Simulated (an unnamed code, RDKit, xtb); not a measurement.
# C6H10FN: which of the isomers drawn lies lowest?, part 2 of 2

A sample of isomers of C6H10FN is drawn. Aim: find which of them has the lowest free energy at 298.15 K, then its properties. The sample is small against all isomers, and the most stable one of this formula need not be in it.

xtb, the unnamed code and PySCF; isolated molecules.

## (7) Are they minima? Harmonic frequencies

The lowest few in one piece go on as finalists (c082a, c705a drop out). In this search the thermal terms come from GFN2-xTB at its own nearest minimum. The first, c138a:

File start.xyz:

```xyz
18
c138a
C     -0.408518     3.052128    -0.974495
C      0.540931     1.997558    -0.441904
C      0.035704     0.573810    -0.621716
C      0.981667    -0.493812    -0.037596
C      0.363829    -1.900247    -0.072836
C      2.274075    -0.474476    -0.738042
F      0.726726     2.214124     0.927401
N      3.277412    -0.452051    -1.317261
H     -1.397400     2.958503    -0.498679
H     -0.531654     2.947074    -2.063381
H     -0.015560     4.057657    -0.764784
H      1.533876     2.103848    -0.914395
H     -0.129627     0.378979    -1.694103
H     -0.940334     0.480056    -0.117291
H      1.185861    -0.212749     1.008992
H      0.138573    -2.203612    -1.106817
H      1.045144    -2.645502     0.362281
H     -0.574038    -1.909347     0.502632
```

Command:

```console
$ xtb start.xyz --gfn 2 --ohess tight
```

What it wrote (excerpt; [...] marks lines left out):

```text
* xtb version 6.7.1
[...]
          :  # basis functions                  42          :
[...]
          :  # electrons                        46          :
[...]
          :  Hamiltonian                  GFN2-xTB          :
[...]
          :  net charge                          0          :
          :  unpaired electrons                  0          :
[...]
   *** convergence criteria satisfied after 11 iterations ***
[...]
   *** GEOMETRY OPTIMIZATION CONVERGED AFTER 17 ITERATIONS ***
[...]
   *** convergence criteria satisfied after 3 iterations ***
[...]
         ::                     SUMMARY                     ::
         :::::::::::::::::::::::::::::::::::::::::::::::::::::
         :: total energy             -25.573375961380 Eh    ::
         :: gradient norm              0.000061779995 Eh/a0 ::
         :: HOMO-LUMO gap              5.828278966915 eV    ::
         ::.................................................::
         :: SCC energy               -25.929458495455 Eh    ::
         :: -> isotropic ES            0.025511261754 Eh    ::
         :: -> anisotropic ES          0.003093457102 Eh    ::
         :: -> anisotropic XC          0.020229380940 Eh    ::
         :: -> dispersion             -0.011120970783 Eh    ::
         :: repulsion energy           0.356082534075 Eh    ::
         :: add. restraining           0.000000000000 Eh    ::
         :: total charge              -0.000000000000 e     ::
         :::::::::::::::::::::::::::::::::::::::::::::::::::::
[...]
        23        2.0000           -0.4245335             -11.5521 (HOMO)
        24                         -0.2103481              -5.7239 (LUMO)
[...]
molecular dipole:
                 x           y           z       tot (Debye)
 q only:       -1.064      -0.167      -0.265
   full:       -1.423      -0.187      -0.119       3.660
molecular quadrupole (traceless):
[...]
          | TOTAL ENERGY              -25.573375961379 Eh   |
          | TOTAL ENTHALPY            -25.414115594511 Eh   |
          | TOTAL FREE ENERGY         -25.459091738002 Eh   |
          | GRADIENT NORM               0.000061867729 Eh/α |
[...]
```

## (8) Thermal terms of the finalists

As xtb prints them, at 298.15 K, with its own treatment of low modes:

| label | SMILES | spin | lowest mode (cm⁻¹) | zero-point (kcal/mol) | G − E (kcal/mol) |
| --- | --- | --- | --- | --- | --- |
| c138a | C[C@@H](F)C[C@@H](C)C#N | singlet | 50 | 93.4 | 71.7 |
| c470a | N=C1CCCC[C@@H]1F | singlet | 81 | 95.7 | 75.6 |
| c524a | F[C@@H]1C[C@@H]2CC[C@H]1N2 | singlet | 102 | 97.2 | 78.2 |
| c390a | C/N=C1\CCC[C@@H]1F | singlet | 67 | 94.3 | 73.5 |

## (9) The final energy

Each finalist gets a single point at CCSD(T)/def2-SVP + MP2/def2-TZVPP - MP2/def2-SVP.

c138a, CCSD(T)/def2-SVP:

File input.yaml:

```yaml
crystal:
  periodic: [false, false, false]
  atoms:
    - symbol: C
      position_ang: [-0.408518, 3.052128, -0.974495]
    - symbol: C
      position_ang: [0.540931, 1.997558, -0.441904]
    - symbol: C
      position_ang: [0.035704, 0.573810, -0.621716]
    - symbol: C
      position_ang: [0.981667, -0.493812, -0.037596]
    - symbol: C
      position_ang: [0.363829, -1.900247, -0.072836]
    - symbol: C
      position_ang: [2.274075, -0.474476, -0.738042]
    - symbol: F
      position_ang: [0.726726, 2.214124, 0.927401]
    - symbol: "N"
      position_ang: [3.277412, -0.452051, -1.317261]
    - symbol: H
      position_ang: [-1.397400, 2.958503, -0.498679]
    - symbol: H
      position_ang: [-0.531654, 2.947074, -2.063381]
    - symbol: H
      position_ang: [-0.015560, 4.057657, -0.764784]
    - symbol: H
      position_ang: [1.533876, 2.103848, -0.914395]
    - symbol: H
      position_ang: [-0.129627, 0.378979, -1.694103]
    - symbol: H
      position_ang: [-0.940334, 0.480056, -0.117291]
    - symbol: H
      position_ang: [1.185861, -0.212749, 1.008992]
    - symbol: H
      position_ang: [0.138573, -2.203612, -1.106817]
    - symbol: H
      position_ang: [1.045144, -2.645502, 0.362281]
    - symbol: H
      position_ang: [-0.574038, -1.909347, 0.502632]
basis:
  gaussian: {orbitals: def2-SVP}
correlation: {method: ccsd_t, frozen_orbitals: {"N": 1, H: 0, F: 1, C: 1}}
```

Command:

```console
$ dft run input.yaml --threads 4 --pin off --max-ram 7830MiB --events-out events.jsonl --progress --plain --runs-dir runs
```

What it wrote (excerpt; [...] marks lines left out):

```text
Warning: RAYON_NUM_THREADS=4 ignored (pool sized by the plan → 4); use --threads N
Functional definition: HF
  name "HF"
[...]
1670 factors; integrals over basis functions are off by at most 1.4e-3 eV
[...]
mean field -10520.68047498 eV, -386.6278762823 hartree, gradient 1.9e-6 eV, S^2 0.000000; 0 other end points of the search recorded, 0 dependent functions left out
8 core orbitals not correlated: weight in the atoms' cores, before any rotation towards them, 1.000 or more for the frozen orbitals, at most 0.000 for the correlated occupied ones
reference -10520.68047498 eV, -386.6278762823 hartree; 23, 23 occupied and 131, 131 virtual orbitals, 1670 factors
second order -31.89219393 eV of doubles, -0.00000000 eV of singles
cycle   1  -32.68822263 eV  change   -8.0e-1 eV  update   1.3e-1
[...]
cycle   8  -33.75945346 eV  change   -4.1e-5 eV  update   4.6e-5
perturbative correction -1.08175033 eV, -0.0397535915 hartree
Total energy: -10555.52167878 eV, -387.9082669055 hartree
```

Wall time 67 s (4 threads of Arm Neoverse V1, shared host); peak memory 1.9 GiB.

## (10) c138a at MP2/def2-TZVPP

File input.yaml:

```yaml
crystal:
  periodic: [false, false, false]
  atoms:
    - {symbol: C, position_ang: [-0.408518, 3.052128, -0.974495]}
    - {symbol: C, position_ang: [0.540931, 1.997558, -0.441904]}
    - {symbol: C, position_ang: [0.035704, 0.573810, -0.621716]}
    - {symbol: C, position_ang: [0.981667, -0.493812, -0.037596]}
    - {symbol: C, position_ang: [0.363829, -1.900247, -0.072836]}
    - {symbol: C, position_ang: [2.274075, -0.474476, -0.738042]}
    - {symbol: F, position_ang: [0.726726, 2.214124, 0.927401]}
    - {symbol: N, position_ang: [3.277412, -0.452051, -1.317261]}
    - {symbol: H, position_ang: [-1.397400, 2.958503, -0.498679]}
    - {symbol: H, position_ang: [-0.531654, 2.947074, -2.063381]}
    - {symbol: H, position_ang: [-0.015560, 4.057657, -0.764784]}
    - {symbol: H, position_ang: [1.533876, 2.103848, -0.914395]}
    - {symbol: H, position_ang: [-0.129627, 0.378979, -1.694103]}
    - {symbol: H, position_ang: [-0.940334, 0.480056, -0.117291]}
    - {symbol: H, position_ang: [1.185861, -0.212749, 1.008992]}
    - {symbol: H, position_ang: [0.138573, -2.203612, -1.106817]}
    - {symbol: H, position_ang: [1.045144, -2.645502, 0.362281]}
    - {symbol: H, position_ang: [-0.574038, -1.909347, 0.502632]}
basis:
  gaussian: {orbitals: def2-TZVPP}
correlation: {method: mp2, frozen_orbitals: {"N": 1, H: 0, F: 1, C: 1}}
```

Command:

```console
$ dft run input.yaml --threads 4 --pin off --max-ram 7830MiB --events-out events.jsonl --progress --plain --runs-dir runs
```

What it wrote:

```text
Warning: RAYON_NUM_THREADS=4 ignored (pool sized by the plan → 4); use --threads N
[... 2 set-up lines as earlier in the session ...]
  exchange = exact_x
  correlation = 0
2312 factors; integrals over basis functions are off by at most 1.1e-3 eV
mean field evaluation 1: about -10526.6470 eV, gradient 4.6e1 eV
mean field evaluation 2: about -10527.0528 eV, gradient 4.6e1 eV
mean field evaluation 4: about -10532.5931 eV, gradient 8.3e0 eV
mean field evaluation 8: about -10532.7820 eV, gradient 4.6e-1 eV
mean field -10532.78276118 eV, -387.0726270969 hartree, gradient 1.8e-6 eV, S^2 0.000000; 0 other end points of the search recorded, 0 dependent functions left out
8 core orbitals not correlated: weight in the atoms' cores, before any rotation towards them, 1.000 or more for the frozen orbitals, at most 0.000 for the correlated occupied ones
reference -10532.78276118 eV, -387.0726270969 hartree; 23, 23 occupied and 357, 357 virtual orbitals, 2312 factors
second order -39.43173594 eV of doubles, -0.00000000 eV of singles
Total energy: -10572.21449713 eV, -388.5217166650 hartree
```

Wall time 13 s (4 threads of Arm Neoverse V1, shared host); peak memory 1.6 GiB.

## (11) c470a at CCSD(T)/def2-SVP

File input.yaml:

```yaml
basis:
  gaussian: {orbitals: def2-SVP}
crystal:
  periodic: [false, false, false]
  atoms:
    - {symbol: C, position_ang: [0.055860, -0.523045, 0.364478]}
    - {symbol: C, position_ang: [1.463876, -0.155485, 0.808773]}
    - {symbol: C, position_ang: [1.635480, 1.352236, 1.014726]}
    - {symbol: C, position_ang: [1.250537, 2.141895, -0.247413]}
    - {symbol: C, position_ang: [-0.060580, 1.637931, -0.908270]}
    - {symbol: C, position_ang: [-0.824486, 0.644789, -0.046134]}
    - {symbol: F, position_ang: [-1.262398, 1.294372, 1.115637]}
    - {symbol: N, position_ang: [-0.423168, -1.697479, 0.274135]}
    - {symbol: H, position_ang: [0.272319, -2.393587, 0.576799]}
    - {symbol: H, position_ang: [2.163045, -0.509795, 0.027958]}
    - {symbol: H, position_ang: [1.712880, -0.716704, 1.724535]}
    - {symbol: H, position_ang: [0.994402, 1.667865, 1.850580]}
    - {symbol: H, position_ang: [2.674764, 1.580011, 1.298584]}
    - {symbol: H, position_ang: [1.157115, 3.207115, 0.011970]}
    - {symbol: H, position_ang: [2.071203, 2.076900, -0.980741]}
    - {symbol: H, position_ang: [-0.731285, 2.478022, -1.145028]}
    - {symbol: H, position_ang: [0.156127, 1.133827, -1.864709]}
    - {symbol: H, position_ang: [-1.712828, 0.246880, -0.558434]}
correlation: {method: ccsd_t, frozen_orbitals: {"N": 1, H: 0, F: 1, C: 1}}
```

Command:

```console
$ dft run input.yaml --threads 4 --pin off --max-ram 7830MiB --events-out events.jsonl --progress --plain --runs-dir runs
```

What it wrote (excerpt; [...] marks lines left out):

```text
Warning: RAYON_NUM_THREADS=4 ignored (pool sized by the plan → 4); use --threads N
[... 2 set-up lines as earlier in the session ...]
[...]
1673 factors; integrals over basis functions are off by at most 1.2e-3 eV
[...]
mean field -10520.23174862 eV, -386.6113858926 hartree, gradient 6.2e-6 eV, S^2 0.000000; 0 other end points of the search recorded, 0 dependent functions left out
8 core orbitals not correlated: weight in the atoms' cores, before any rotation towards them, 1.000 or more for the frozen orbitals, at most 0.000 for the correlated occupied ones
reference -10520.23174862 eV, -386.6113858926 hartree; 23, 23 occupied and 131, 131 virtual orbitals, 1673 factors
second order -31.92803259 eV of doubles, -0.00000000 eV of singles
cycle   1  -32.87787059 eV  change   -9.5e-1 eV  update   1.2e-1
[...]
cycle   9  -33.87609406 eV  change   -1.1e-5 eV  update   3.6e-5
perturbative correction -1.08722270 eV, -0.0399546972 hartree
Total energy: -10555.19506538 eV, -387.8962640845 hartree
```

It took 70 s on 4 threads of Arm Neoverse V1, shared host; peak memory 2 GiB.

For c390a the log finds that unrestricted Hartree-Fock orbitals lie lower, a sign to watch the closed-shell reference there.

## (12) Putting it together

Energies in kcal/mol from c138a; G adds the thermal terms to the CCSD(T)/def2-SVP + MP2/def2-TZVPP - MP2/def2-SVP energy. The columns left of the relaxed level are at the tight-binding geometries.

| label | SMILES | spin | GFN2-xTB | HF/STO-3G | r2SCAN-D4/def2-SVP | B3LYP-D3(BJ)/def2-SVP | HF/def2-SVP | MP2/def2-SVP | CCSD(T)/def2-SVP + MP2/def2-TZVPP - MP2/def2-SVP | G | share at equilibrium | T1 |
| --- | --- | --- | --- | --- | --- | --- | --- | --- | --- | --- | --- | --- |
| c138a | C[C@@H](F)C[C@@H](C)C#N | singlet | 0.0 | 0.0 | 0.0 | 0.0 | 0.0 | 0.0 | 0.0 | 0.0 | 100.0 % | 0.010 |
| c470a | N=C1CCCC[C@@H]1F | singlet | -8.9 | 3.9 | 0.2 | 2.5 | 10.3 | 9.5 | 7.2 | 11.1 | < 0.1 % | 0.010 |
| c524a | F[C@@H]1C[C@@H]2CC[C@H]1N2 | singlet | -26.7 | -24.7 | -3.0 | 3.2 | 11.3 | 6.9 | 4.9 | 11.4 | < 0.1 % | 0.009 |
| c390a | C/N=C1\CCC[C@@H]1F | singlet | -14.0 | 3.1 | 6.3 | 8.3 | 15.7 | 16.0 | 13.0 | 14.8 | < 0.1 % | 0.010 |

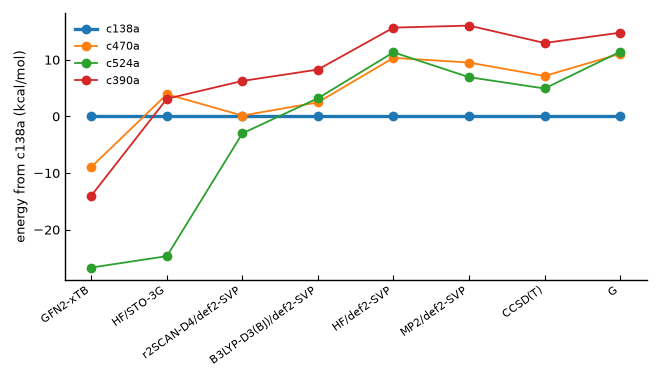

The finalists at each level, measured from c138a.

Lowest found: c138a, `C[C@@H](F)C[C@@H](C)C#N`, a singlet. Some bond lengths: C1–C2 1.516 Å, C2–C3 1.521 Å, C3–C4 1.541 Å, C4–C5 1.537 Å, C4–C6 1.470 Å, C2–F7 1.399 Å, C6–N8 1.159 Å, C1–H9 1.101 Å, C1–H10 1.101 Å, C1–H11 1.100 Å, C2–H12 1.105 Å, C3–H13 1.102 Å, C3–H14 1.103 Å, C4–H15 1.103 Å, C5–H16 1.101 Å, C5–H17 1.100 Å. Some angles: C1–C2–C3 113.7°, C1–C2–F7 108.6°, C3–C2–F7 107.7°, C2–C3–C4 113.6°, C3–C4–C5 112.2°, C3–C4–C6 110.5°, C5–C4–C6 110.8°, C4–C6–N8 178.4°, C1–C2–H12 110.2°, C3–C2–H12 109.8°.

```xyz
18

C    -0.4085    3.0521   -0.9745
C     0.5409    1.9976   -0.4419
C     0.0357    0.5738   -0.6217
C     0.9817   -0.4938   -0.0376
C     0.3638   -1.9002   -0.0728
C     2.2741   -0.4745   -0.7380
F     0.7267    2.2141    0.9274
N     3.2774   -0.4521   -1.3173
H    -1.3974    2.9585   -0.4987
H    -0.5317    2.9471   -2.0634
H    -0.0156    4.0577   -0.7648
H     1.5339    2.1038   -0.9144
H    -0.1296    0.3790   -1.6941
H    -0.9403    0.4801   -0.1173
H     1.1859   -0.2127    1.0090
H     0.1386   -2.2036   -1.1068
H     1.0451   -2.6455    0.3623
H    -0.5740   -1.9093    0.5026
```

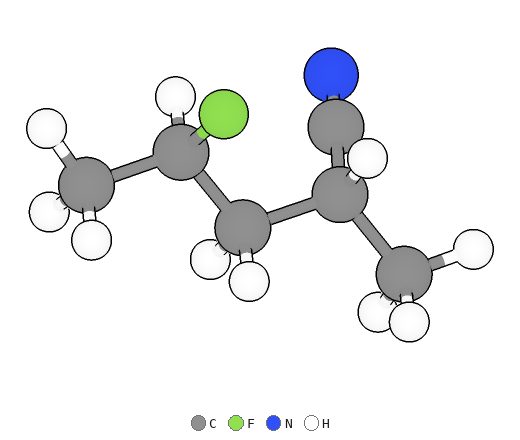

The lowest structure found, seen from a chosen angle (carbon grey, fluorine green, nitrogen blue, hydrogen white).

## (13) Results

This closing draws on all 2 parts.

```
                                 quantity                                                                     value
                   lowest structure found                                          C[C@@H](F)C[C@@H](C)C#N, singlet
                            next finalist                      N=C1CCCC[C@@H]1F, singlet, 11.1 kcal/mol higher in G
share at equilibrium, among the finalists                                                                   100.0 %
                                   funnel  44 starts, 42 minima at GFN2-xTB, 16 screening runs, 6 relaxed, 4 ranked
```

What this shows: The lowest structure found is `C[C@@H](F)C[C@@H](C)C#N`. Among the finalists first place is clear (11.1 kcal/mol); structures outside the list aren't covered. B3LYP-D3(BJ)/def2-SVP, HF/def2-SVP and MP2/def2-SVP already put its bonding pattern lowest among the structures in one piece; GFN2-xTB, HF/STO-3G and r2SCAN-D4/def2-SVP favour the singlet F[C@@H]1C[C@@H]2CC[C@H]1N2. 8 minima inside the window were never screened. The search is not exhaustive (a finite list of starts, one conformer a finalist), so a lower isomer can't be ruled out. Only 14 drawn patterns were tried, so whole families of isomers are missing, and the result ranks this sample alone. The lowest isomer need not be the one that is made and kept in a bottle, which depends on barriers.
